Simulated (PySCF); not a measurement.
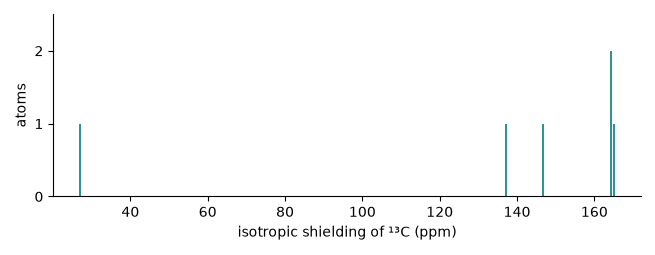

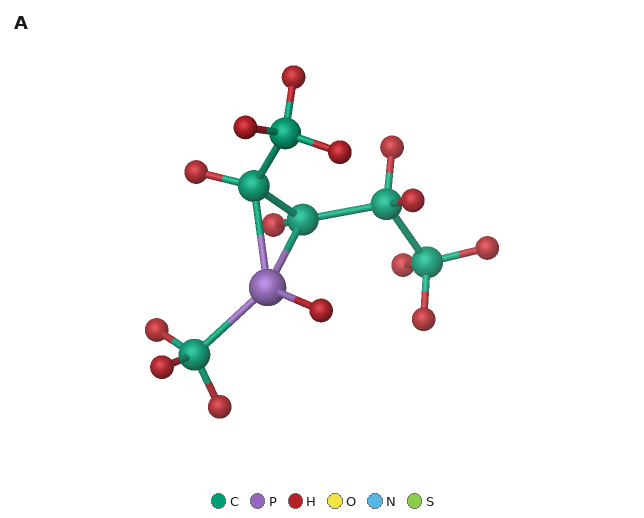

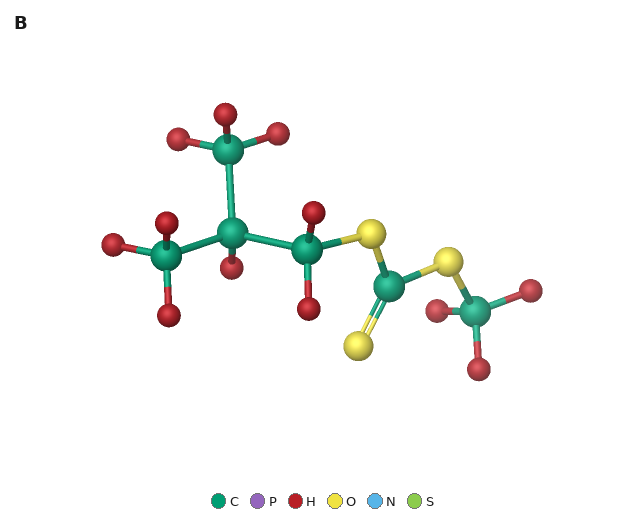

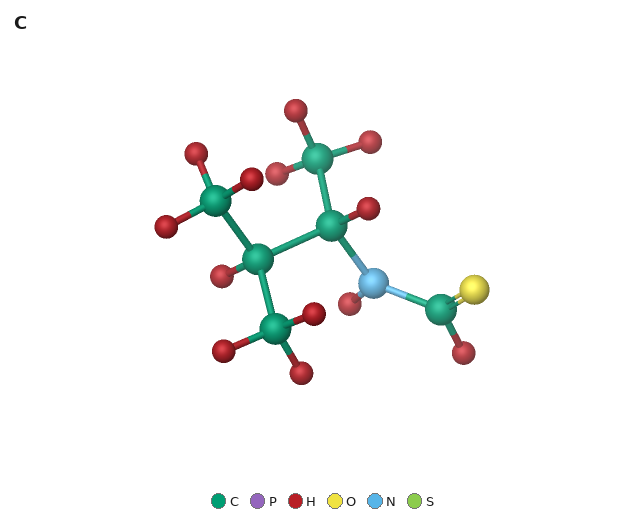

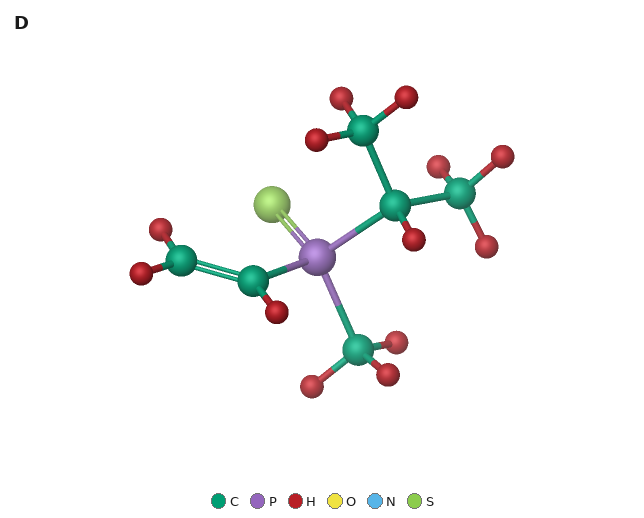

The sticks are computed shieldings of one of the molecules, for one fixed geometry (GFN2-xTB) with near-equal lines merged to their mean. Low shielding means a high chemical shift. Method: GIAO PBE0/pcSseg-1 NMR shielding, non-relativistic, gas phase (PySCF 2.14.0).

> Match the spectrum to a structure.

C, `CC(C)[C@H](C)NC=O`. Its 6 C atoms give lines at 26.9, 137.0, 146.8, 164.2 (2 atoms), 165.1 ppm.

The geometry is semi-empirical. Around P such bond lengths and angles can be off by a tenth of an ångström or more and by several degrees, and values that hang on the shape move with them.

Time and hardware: 4 timed runs behind this (PBE0/pcSseg-1 NMR shielding; inputs of 21 atoms) took 28 to 60 s of wall time each, on one thread of various Arm Neoverse and Intel Xeon processors. The hosts were shared with other jobs, which can slow a run.
